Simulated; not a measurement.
# doublet BH− at 6 levels

We compute a comparison of 6 runs (UCAM-B3LYP/3-21G, UPBE/3-21G, U-r2SCAN/def2-TZVP, UHSE06/def2-TZVP, USVWN5/def2-TZVP, UCCSDT/3-21G) of doublet BH−. 

The calculation is run with an electronic-structure code.

60 further runs of the same task are left out: 60 set aside as unsound or not needed.

## 1. Starting point

The species is BH− (2 atoms), meant as a doublet with charge -1. As SMILES of the parent species, `[BH]`. The bond length is the one measured for the parent species. That shape belongs to the parent species and isn't relaxed for this state.

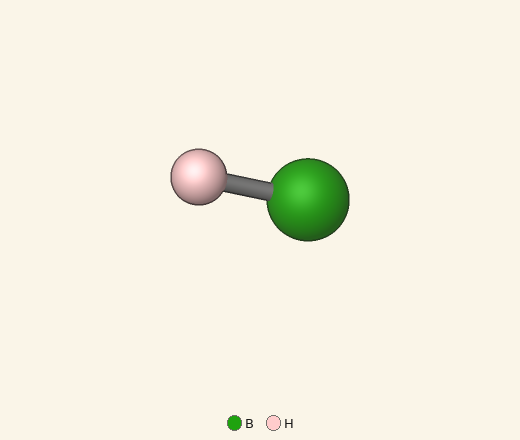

The structure, seen from a chosen angle (boron green, hydrogen pink).

## 2. A single-point energy at UCAM-B3LYP/3-21G (run 1)

molecule.yaml

```yaml
crystal:
  periodic: [false, false, false]
  atoms:
    - symbol: B
      position_ang: [0.000000, 0.000000, 0.000000]
    - symbol: H
      position_ang: [0.000000, 0.000000, 1.232400]
basis:
  gaussian: {orbitals: 3-21G.json}
total_charge: -1
magnetization: {spin_polarized: true, initial_magnetization: 1}
hamiltonian: {xc: {name: CAM-B3LYP}}
accuracy: high
```

The basis set 3-21G is read from a file made from the Basis Set Exchange's data (not shown).

On the command line:

```
$ dft run molecule.yaml --threads 1 --pin off --max-ram 2610MiB --events-out events.jsonl --progress --plain --runs-dir runs
```

Log:

```text
Warning: RAYON_NUM_THREADS=1 ignored (pool sized by the plan → 1); use --threads N
Functional definition: CAM-B3LYP
  name "CAM-B3LYP"
  parameter alpha = 0.19
  parameter beta = 0.46
  parameter omega = 0.33/bohr
  parameter ac = 0.81
  exchange = (1 - alpha - beta)*b88_x + beta*b88_x_sr(omega) + alpha*exact_x + beta*exact_x_lr(omega)
  correlation = (1 - ac)*vwn5_c + ac*lyp_c
210 factors; integrals over basis functions are off by at most 2.8e-9 eV
107 factors; integrals over basis functions are off by at most 1.6e-9 eV
mean field evaluation 1: about -682.4986 eV, gradient 4.1e0 eV
mean field evaluation 2: about -682.6643 eV, gradient 1.0e0 eV
mean field evaluation 4: about -682.6667 eV, gradient 2.5e-1 eV
mean field evaluation 8: about -682.6675 eV, gradient 4.0e-3 eV
mean field evaluation 16: about -682.6675 eV, gradient 6.3e-8 eV
mean field -682.66746194 eV, -25.0875664975 hartree, gradient 6.3e-8 eV, S^2 0.751465; 1 other end points of the search recorded, 0 dependent functions left out
reference -682.66747327 eV, -25.0875669139 hartree; 4, 3 occupied and 7, 8 virtual orbitals, 210 factors
Total energy: -682.66747327 eV, -25.0875669139 hartree
```

It took 0.78 s on 1 thread of Arm Neoverse V1, shared host.

## 3. The energy at UPBE/3-21G (run 2)

in.yaml

```yaml
basis:
  gaussian:
    orbitals: 3-21G.json
crystal:
  periodic: [false, false, false]
  atoms:
    - symbol: B
      position_ang: [0.000000, 0.000000, 0.000000]
    - symbol: H
      position_ang: [0.000000, 0.000000, 1.232400]
total_charge: -1
magnetization:
  spin_polarized: true
  initial_magnetization: 1
hamiltonian:
  xc: {name: PBE}
accuracy: high
```

The basis set 3-21G is read from a file made from the Basis Set Exchange's data (not shown).

On the command line:

```
$ dft run in.yaml --threads 1 --pin off --max-ram 2610MiB --events-out events.jsonl --progress --plain --runs-dir runs
```

Log:

```text
Warning: RAYON_NUM_THREADS=1 ignored (pool sized by the plan → 1); use --threads N
Functional definition: PBE
  name "PBE"
  parameter kappa = 0.804
  parameter beta = 0.06672455060314922
  exchange = pbe_x(kappa = kappa, mu = beta*pi^2/3)
  correlation = pbe_c(beta = beta)
210 factors; integrals over basis functions are off by at most 2.8e-9 eV
mean field evaluation 1: about -681.7418 eV, gradient 3.0e0 eV
mean field evaluation 2: about -681.8507 eV, gradient 1.3e0 eV
mean field evaluation 4: about -681.8632 eV, gradient 2.3e-1 eV
mean field evaluation 8: about -681.8637 eV, gradient 1.2e-3 eV
mean field evaluation 16: about -681.8637 eV, gradient 3.9e-8 eV
mean field evaluation 32: about -681.8635 eV, gradient 1.3e-1 eV
mean field -681.87166594 eV, -25.0583215341 hartree, gradient 3.7e-8 eV, S^2 0.886329; 6 other end points of the search recorded, 0 dependent functions left out
reference -681.87166774 eV, -25.0583216004 hartree; 4, 3 occupied and 7, 8 virtual orbitals, 210 factors
Total energy: -681.87166774 eV, -25.0583216004 hartree
```

Run time: 1.1 s. Hardware: 1 thread of Arm Neoverse V1, shared host.

Runs 3 to 4 aren't shown in full; the table further down has their settings and results.

## 4. The energy at USVWN5/def2-TZVP (run 5)

run.yaml

```yaml
crystal:
  periodic: [false, false, false]
  atoms:
    - {symbol: B, position_ang: [0.000000, 0.000000, 0.000000]}
    - {symbol: H, position_ang: [0.000000, 0.000000, 1.232400]}
basis:
  gaussian:
    orbitals: def2-TZVP
total_charge: -1
magnetization:
  spin_polarized: true
  initial_magnetization: 1
hamiltonian:
  xc: {name: SVWN5}
accuracy: high
```

On the command line:

```
$ dft run run.yaml --threads 1 --pin off --max-ram 2610MiB --events-out events.jsonl --progress --plain --runs-dir runs
```

Log:

```text
Warning: RAYON_NUM_THREADS=1 ignored (pool sized by the plan → 1); use --threads N
Functional definition: SVWN5
  name "SVWN5"
  exchange = slater_x
  correlation = vwn5_c
481 factors; integrals over basis functions are off by at most 3.5e-9 eV
mean field evaluation 1: about -679.6476 eV, gradient 6.0e0 eV
mean field evaluation 2: about -679.6468 eV, gradient 5.5e0 eV
mean field evaluation 4: about -679.8912 eV, gradient 1.9e-1 eV
mean field evaluation 8: about -679.8890 eV, gradient 6.9e-4 eV
mean field evaluation 16: about -679.8890 eV, gradient 1.9e-7 eV
mean field evaluation 32: about -679.8890 eV, gradient 1.2e-8 eV
mean field -679.88903579 eV, -24.9854612198 hartree, gradient 2.3e-8 eV, S^2 0.752059; 2 other end points of the search recorded, 0 dependent functions left out
reference -679.88903768 eV, -24.9854612894 hartree; 4, 3 occupied and 33, 34 virtual orbitals, 481 factors
Total energy: -679.88903768 eV, -24.9854612894 hartree
```

Wall time 0.68 s (1 thread of Arm Neoverse V1, shared host).

## 5. The energy at UCCSDT/3-21G (run 6)

input.yaml

```yaml
crystal:
  periodic: [false, false, false]
  atoms:
    - {symbol: B, position_ang: [0.000000, 0.000000, 0.000000]}
    - {symbol: H, position_ang: [0.000000, 0.000000, 1.232400]}
basis:
  gaussian:
    orbitals: 3-21G.json
total_charge: -1
magnetization:
  spin_polarized: true
  initial_magnetization: 1
correlation:
  method: ccsdt
  frozen_orbitals: {B: 1, H: 0}
accuracy: high
scf:
  omitted_lower_state_checks: [cluster_reference, increment]
```

The basis set 3-21G is read from a file made from the Basis Set Exchange's data (not shown).

On the command line:

```
$ dft run input.yaml --threads 1 --pin off --max-ram 2610MiB --events-out events.jsonl --progress --plain --runs-dir runs
```

Log:

```text
Warning: RAYON_NUM_THREADS=1 ignored (pool sized by the plan → 1); use --threads N
[... 14 lines left out ...]
1 core orbitals not correlated: weight in the atoms' cores, before any rotation towards them, 1.000 or more for the frozen orbitals, at most 0.000 for the correlated occupied ones
[... 40 lines left out ...]
Total energy: -679.76714557 eV, -24.9809818371 hartree
Checks for a lower state left out: cluster_reference, increment
```

Run time: 0.68 s. Hardware: 1 thread of Arm Neoverse V1, shared host.

## 6. Overview of the runs

```csv
run,level,frozen core orbitals,energy (Eh),⟨S²⟩,wall time
1,UCAM-B3LYP/3-21G,–,-25.087567,0.751,0.78 s
2,UPBE/3-21G,–,-25.058322,0.886,1.1 s
3,U-r2SCAN/def2-TZVP,–,-25.275003,1.045,5.1 s
4,UHSE06/def2-TZVP,–,-25.250725,0.806,3.6 s
5,USVWN5/def2-TZVP,–,-24.985461,0.752,0.68 s
6,UCCSDT/3-21G,1,-24.980982,1.109,0.68 s
```

## 7. Summary of results

```
                                         quantity         value
                              run 6: total energy  -24.98098 Eh
run 6: correlation energy (1 core orbital frozen)     -50.9 mEh
         run 6: ⟨S²⟩ of the reference determinant         1.109
                             run 6: T1 diagnostic         0.118
```

Totals of different functionals can't be ranked against each other. Spin contamination of the reference: run 6 ⟨S²⟩ = 1.11, run 3 ⟨S²⟩ = 1.04, run 2 ⟨S²⟩ = 0.89. All runs together took 12 s, the longest 5.1 s.
